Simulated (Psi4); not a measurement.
# C4H8 (1-butene) at CAM-B3LYP/6-31G(d) (spherical functions)

What is the energy change on altering one bond length of C4H8 (1-butene) at CAM-B3LYP/6-31G* (spherical functions)? 

Program for the calculation: Psi4 1.11.

## Step 1: The system as given

C4H8 has 12 atoms, charge 0, and is taken as a singlet. SMILES: `C=CCC`. The shape is that of a PBE0-D4/def2-TZVP optimisation. This is one conformer, not always the lowest.

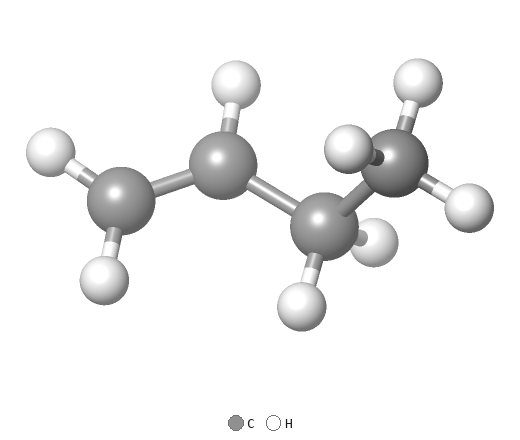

The structure, seen from a chosen angle (carbon grey, hydrogen white).

## Step 2: Energy and gradient at CAM-B3LYP/6-31G(d) (spherical functions)

calc.dat reads:

```
memory 1.6 GB

molecule system {
  C     -0.102800     1.905000     0.560800
  C      0.327700     0.889700    -0.174300
  C     -0.446000    -0.352500    -0.465500
  C      0.258200    -1.608200     0.036200
  H     -1.092900     1.899200     1.007100
  H      0.512900     2.778300     0.742300
  H      1.330000     0.935100    -0.599700
  H     -1.442300    -0.274800    -0.019600
  H     -0.593000    -0.436900    -1.549400
  H      1.253200    -1.704600    -0.406500
  H      0.380200    -1.579000     1.121300
  H     -0.308300    -2.506700    -0.218800
  symmetry c1
}

set puream true
set e_convergence 1e-09
set d_convergence 1e-08
set scf_type pk
set dft_radial_points 99
set dft_spherical_points 590

energy_value, wavefunction = gradient('cam-b3lyp/6-31G*', return_wfn=True)
oeprop(wavefunction, 'MAYER_INDICES', 'QUADRUPOLE', 'DIPOLE')
```

Command:

```bash
$ psi4 -i calc.dat -o calc.out -n 1
```

calc.out:

```text
[...]
  Running in c1 symmetry.
[...]
  Nuclear repulsion =  117.580101092831953
[...]
  Multiplicity = 1
[...]
  Nalpha       = 16
  Nbeta        = 16
[...]
    Number of basis functions: 72
[...]
   @RKS iter   1:  -156.88925241633228   -5.54046e-01   8.70609e-03 ADIIS/DIIS
[...]
   @RKS iter  12:  -157.11129480382570   -4.83169e-13   1.83337e-09 DIIS
[...]
    Orbital Energies [Eh]
    ---------------------
    Doubly Occupied:
       1A    -10.248778     2A    -10.246955     3A    -10.237185
       4A    -10.236644     5A     -0.878712     6A     -0.803045
       7A     -0.698661     8A     -0.621305     9A     -0.536100
      10A     -0.505102    11A     -0.487724    12A     -0.441196
      13A     -0.433281    14A     -0.400384    15A     -0.390876
      16A     -0.309077
[...]
  @RKS Final Energy:  -157.11129480382570
   => Energetics <=
    Nuclear Repulsion Energy =            117.5801010928319528
    One-Electron Energy =                -442.4473752258433024
    Two-Electron Energy =                 185.3986161548272662
    DFT Exchange-Correlation Energy =     -17.6426368256416346
    Empirical Dispersion Energy =           0.0000000000000000
    VV10 Nonlocal Energy =                  0.0000000000000000
    Total Energy =                       -157.1112948038257002
[...]
  -Total Gradient:
     Atom            X                  Y                   Z
    ------   -----------------  -----------------  -----------------
       1        0.000694906798    -0.001300795386    -0.000980562822
       2       -0.003228863034    -0.002061638033     0.000226640825
       3        0.002649794110     0.000873086721     0.002203037131
       4       -0.000596006794     0.001990753532    -0.000758005492
       5        0.000808834433    -0.000485097315    -0.000623519105
       6       -0.000305100103    -0.001279673663    -0.000511438179
       7       -0.000727512147     0.000126880494     0.000434213599
       8        0.001121387882     0.000213708111    -0.000376444068
       9        0.000526354097     0.000358880000     0.000998636671
      10       -0.001302138010     0.000238606847     0.000527907873
      11       -0.000224030470     0.000092871640    -0.001340503053
      12        0.000582650588     0.001233196384     0.000200365939
[...]
 Multipole Moments:
 ------------------------------------------------------------------------------------
     Multipole            Electronic (a.u.)      Nuclear  (a.u.)        Total (a.u.)
 ------------------------------------------------------------------------------------
 L = 1.  Multiply by 2.5417464519 to convert [e a0] to [Debye]
 Dipole X            :          0.0327570           -0.0276111            0.0051460
 Dipole Y            :          1.9353248           -2.0526920           -0.1173672
 Dipole Z            :         -0.1889707            0.1302698           -0.0587010
 Magnitude           :                                                    0.1313292
 L = 2.  Multiply by 1.3450342976 to convert [e a0^2] to [Debye ang]
 Quadrupole XX       :        -54.0355099           34.8802739          -19.1552360
 Quadrupole XY       :          6.5409655           -6.1504979            0.3904676
[...]
```

It took 42 s on 1 thread of Intel Xeon Platinum 8259CL at 2.50GHz (Skylake/Cascade Lake), shared host; peak memory 0.94 GiB.

## Step 3: The distorted shape: a single-point energy at CAM-B3LYP/6-31G(d) (spherical functions)

c4h8.xyz reads:

```xyz
12
C4H8
C      0.196107     1.881689     0.427022
C      0.626607     0.866389    -0.308078
C     -0.147093    -0.375811    -0.599278
C      0.557107    -1.631511    -0.097578
H     -0.793993     1.875889     0.873322
H      0.811807     2.754989     0.608522
H      1.628907     0.911789    -0.733478
H     -1.442300    -0.274800    -0.019600
H     -0.294093    -0.460211    -1.683178
H      1.552107    -1.727911    -0.540278
H      0.679107    -1.602311     0.987522
H     -0.009393    -2.530011    -0.352578
```

job.py reads:

```python
import psi4

psi4.set_memory('1600 MB')
psi4.set_num_threads(1)
psi4.set_output_file('run.log', False)

with open('c4h8.xyz') as f:
    atoms = ''.join(f.readlines()[2:])
geom = psi4.geometry('0 1\n' + atoms + 'symmetry c1')

psi4.set_options(dict(puream=True, e_convergence=1e-09, d_convergence=1e-08, scf_type='pk', dft_radial_points=99, dft_spherical_points=590))

energy_value, wavefunction = psi4.energy('cam-b3lyp/6-31G*', return_wfn=True)
print('E =', round(energy_value, 9))
```

Command:

```bash
$ python job.py
```

run.log:

```text
[...]
  Running in c1 symmetry.
[...]
  Nuclear repulsion =  116.438711329188152
[...]
  Multiplicity = 1
[...]
  Nalpha       = 16
  Nbeta        = 16
[...]
    Number of basis functions: 72
[...]
   @RKS iter   1:  -156.84279663974533   -6.48992e-01   8.77780e-03 ADIIS/DIIS
[...]
   @RKS iter  12:  -157.07469779436036   -5.96856e-13   2.15939e-09 DIIS
[...]
    Orbital Energies [Eh]
    ---------------------
    Doubly Occupied:
       1A    -10.277928     2A    -10.252025     3A    -10.240861
       4A    -10.238105     5A     -0.876438     6A     -0.804090
       7A     -0.695447     8A     -0.612174     9A     -0.536223
      10A     -0.499301    11A     -0.486197    12A     -0.444323
      13A     -0.433890    14A     -0.396100    15A     -0.370108
      16A     -0.310874
[...]
  @RKS Final Energy:  -157.07469779436036
   => Energetics <=
    Nuclear Repulsion Energy =            116.4387113291881519
    One-Electron Energy =                -440.1408676468445833
    Two-Electron Energy =                 184.1978264578606570
    DFT Exchange-Correlation Energy =     -17.5703679345645796
    Empirical Dispersion Energy =           0.0000000000000000
    VV10 Nonlocal Energy =                  0.0000000000000000
    Total Energy =                       -157.0746977943603611
[...]
 Multipole Moments:
 ------------------------------------------------------------------------------------
     Multipole            Electronic (a.u.)      Nuclear  (a.u.)        Total (a.u.)
 ------------------------------------------------------------------------------------
 L = 1.  Multiply by 2.5417464519 to convert [e a0] to [Debye]
 Dipole X            :          0.4155448           -0.2675282            0.1480166
 Dipole Y            :          1.9146658           -2.0339815           -0.1193157
 Dipole Z            :         -0.3302987            0.2376464           -0.0926523
 Magnitude           :                                                    0.2114937
[...]
```

The script printed:

```text
E = -157.074697794
```

Run time: 33 s. Hardware: 1 thread of Intel Xeon Platinum 8259CL at 2.50GHz (Skylake/Cascade Lake), shared host; peak memory 0.94 GiB.

## Step 4: What came out

Level: CAM-B3LYP/6-31G* (spherical functions).

| quantity | value |
| --- | --- |
| first shape: total energy | -157.11129 Eh |
| first shape: dipole moment | 0.33 D |
| first shape: HOMO energy | -8.41 eV |
| first shape: LUMO energy | 2.24 eV |
| first shape: HOMO–LUMO gap | 10.65 eV |
| first shape: largest force on an atom | 0.197 eV/Å |
| distorted shape: total energy | -157.07470 Eh |
| distorted shape: dipole moment | 0.54 D |
| distorted shape: HOMO energy | -8.46 eV |
| distorted shape: LUMO energy | 2.19 eV |
| distorted shape: HOMO–LUMO gap | 10.64 eV |
| energy change with the C3–H8 bond stretched from 1.094 to 1.423 Å | 0.996 eV |

**Reading.** With the C3–H8 bond stretched from 1.094 to 1.423 Å the energy rises by 1.00 eV (23.0 kcal/mol). The first shape isn't relaxed at this level, so the change isn't measured from a minimum.
